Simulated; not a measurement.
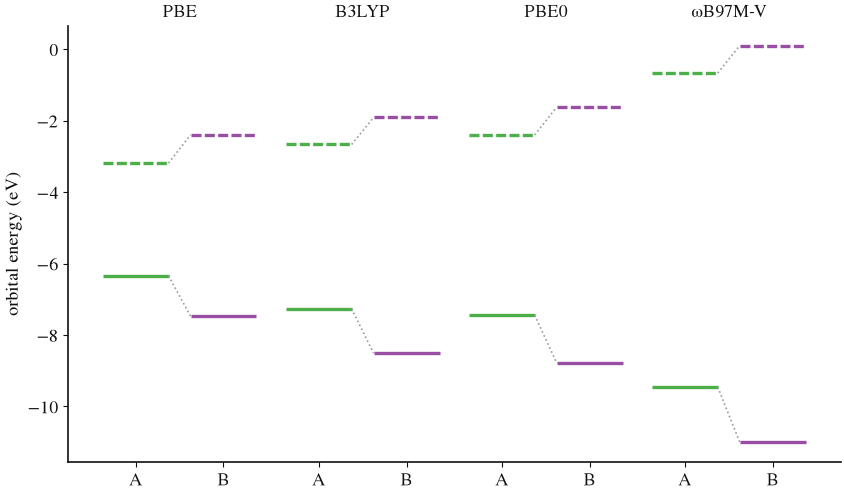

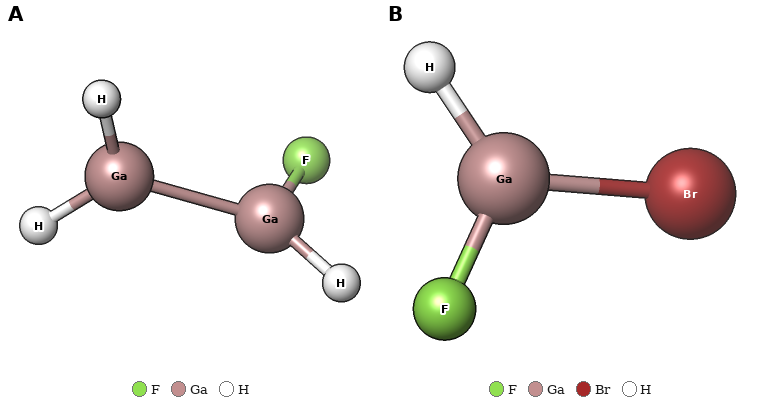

One change: A, Ga₂H₃F (SMILES [F][GaH][GaH2]), becomes B, GaHBrF (SMILES [F][GaH][Br]). GaH₂ on Ga is replaced by Br. HOMO (solid) and LUMO (dashed) computed in def2-TZVPP at PBE0-D4/def2-TZVP geometries, both minima by their frequencies, gas phase. Empty levels above zero depend strongly on the basis.

What does the change do to HOMO and LUMO?

Answer. PBE: the HOMO falls by 1.13 eV, the LUMO rises by 0.79 eV, and the separation goes from 3.16 to 5.07 eV. B3LYP: the HOMO falls by 1.24 eV, the LUMO rises by 0.76 eV, and the separation goes from 4.60 to 6.60 eV. PBE0: the HOMO falls by 1.34 eV, the LUMO rises by 0.78 eV, and the separation goes from 5.04 to 7.16 eV. ωB97M-V: the HOMO falls by 1.54 eV, the LUMO rises by 0.77 eV, and the separation goes from 8.79 to 11.10 eV.

Do the functionals agree on the effect?

Answer. They agree on the direction for both levels; the HOMO shift lies between −1.54 and −1.13 eV and the LUMO shift between 0.76 and 0.79 eV, while the separations themselves differ by up to 6.0 eV between functionals.
